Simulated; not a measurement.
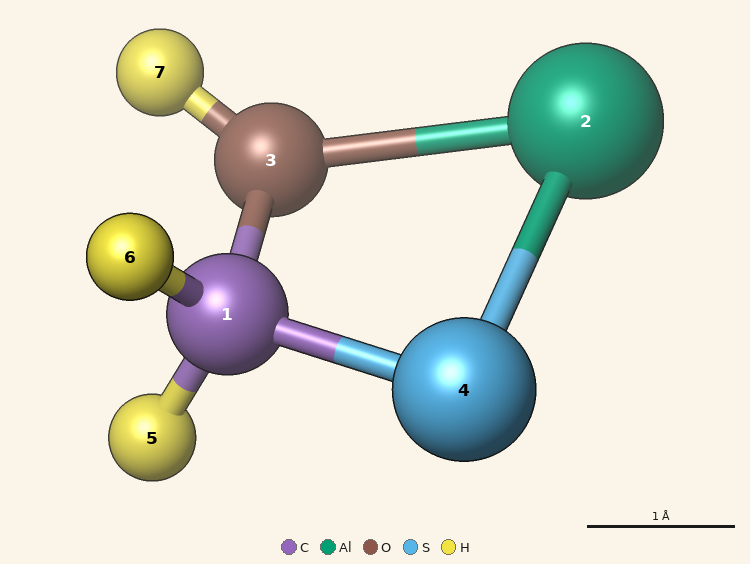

Orthographic view. Atoms fade into the background with distance from the viewer. The geometry was computed by an optimisation with PBE-D4/def2-SVP. No frequency run is at hand to confirm it as a minimum.

Give the geometry as a Z-matrix, atoms in numerical order, with these reference atoms: 2 to 1; 3 to 1, 2; 4 to 1, 3, 2; 5 to 1, 3, 2; 6 to 1, 5, 3; 7 to 3, 1, 6.

```
C  
Al   1   2.830
O    1   1.450   2    49.5
S    1   1.818   3   105.2   2    -7.3
H    1   1.112   3   109.7   2  -127.3
H    1   1.111   5   109.1   3   120.5
H    3   0.978   1   113.0   6   -37.1
```

Run time: the calculation behind this (7 atoms in its input) needed 38 s on 2 threads of Arm Neoverse V2. The host was shared with other jobs. The program was a development build.
